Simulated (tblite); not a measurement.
## Run report: CH₄BClO, polarizability calculation

The run: polarizability calculation of CH₄BClO. Method and program: GFN1-xTB, R-SCC (tblite 0.8.0).

The geometry comes from this level: GFN2-xTB.

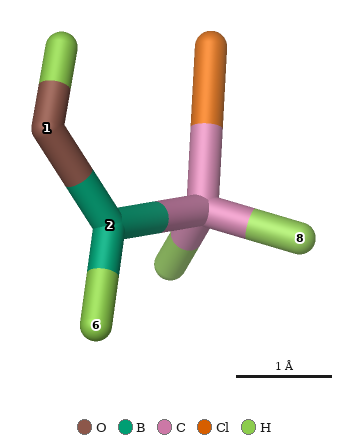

The input geometry (stick view, seen at a tilt; atoms are numbered from 1 in the order of the input). Bond lengths as drawn: B–C 1.60 Å, B–H 1.17 Å, B–O 1.32 Å, C–Cl 1.80 Å, C–H 1.09 Å and H–O 0.97 Å.

**Summary**

```json
{"quantity": "outcome", "value": "converged"}
{"quantity": "total energy", "value": "−14.661243 hartree"}
{"quantity": "basis functions", "value": "29"}
{"quantity": "largest force", "value": "1.191 eV/Å"}
{"quantity": "HOMO", "value": "−12.03 eV"}
{"quantity": "LUMO", "value": "−6.17 eV"}
{"quantity": "dipole moment", "value": "0.97 D"}
{"quantity": "hardware", "value": "1 thread of Intel Xeon @ 2.70GHz, 189 GiB of memory available, shared host"}
{"quantity": "peak memory", "value": "0.067 GiB"}
```

**Input (script.py)**
```python
"""GFN1-xTB finite-field polarizability"""
import json
import numpy as np
from tblite.interface import Calculator
from tblite.library import ffi
from tblite.interface import symbols_to_numbers

symbols = list(map(str, np.loadtxt("input.xyz", skiprows=2, usecols=0, dtype=str, ndmin=1)))
numbers = np.array(symbols_to_numbers(symbols))
positions = np.loadtxt("input.xyz", skiprows=2, usecols=(1, 2, 3), ndmin=2) / 0.52917721

def dipole(field):
    tb = Calculator("GFN1-xTB", numbers, positions, charge=0, uhf=0)
    tb.set("verbosity", 0)
    tb.set("accuracy", 0.01)
    tb.add("electric-field", ffi.new("double[3]", list(field)))
    return tb.singlepoint()

F = 0.001  # field step, atomic units
result = dipole([0.0, 0.0, 0.0])
alpha = np.array([(dipole(F * v).get('dipole') - dipole(-F * v).get('dipole')) / (2 * F) for v in np.eye(3)])
print(f"E = {result.get('energy'):.8f} Eh")
print("polarizability tensor (bohr^3)")
for row in alpha:
    print("".join(f"{v:12.4f}" for v in row))
w = np.linalg.eigvalsh((alpha + alpha.T) / 2)
print("principal values", np.round(w, 3), " isotropic %.3f" % w.mean())
out = {k: np.asarray(result.get(k)).tolist() for k in ("energy", "gradient", "charges", "dipole", "orbital-energies", "orbital-occupations")}
out.update(symbols=symbols, positions=(positions * 0.529177210903).tolist(), alpha=alpha.tolist())
json.dump(out, open("results.json", "w"))
```

**File input.xyz**
```
8

O     -0.635680     1.513850    -0.407670
B      0.074010     0.768320     0.413730
C      0.295760    -0.797910     0.157990
Cl    -0.496730    -1.343330    -1.363980
H     -1.011500     1.052270    -1.167710
H      0.552650     1.280270     1.350180
H     -0.126780    -1.410380     0.954400
H      1.348270    -1.063090     0.063070
```

Command:
```bash
python script.py
```

**Output**
```
E = -14.66124339 Eh
polarizability tensor (bohr^3)
     32.5702      1.2820      8.1282
      1.2821     36.6288      5.6550
      8.1282      5.6548     43.2889
principal values [27.859 34.613 50.016]  isotropic 37.496
```

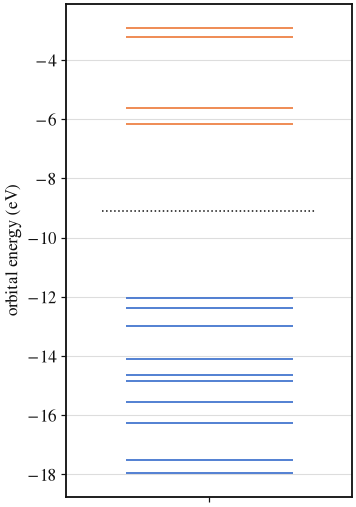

Orbital energies near the frontier; the dotted line parts filled from empty levels, and levels within 0.02 eV of each other stand side by side. Highest filled −12.03 eV, lowest empty −6.17 eV, 5.86 eV apart.

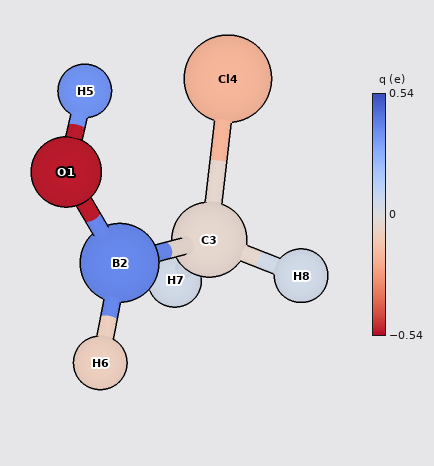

Mulliken charges, as the colour of each atom (ball-and-stick view, seen at a tilt; atoms are numbered from 1 in the order of the input). By element: O −0.52, B +0.39, C −0.04, Cl −0.18 and H −0.08 to +0.35 e.

Time and hardware: the tblite run behind this (8 atoms in its input) took 0.25 s of wall time on one thread of Intel Xeon at 2.7 GHz. The machine was shared with other jobs, which can slow a run.
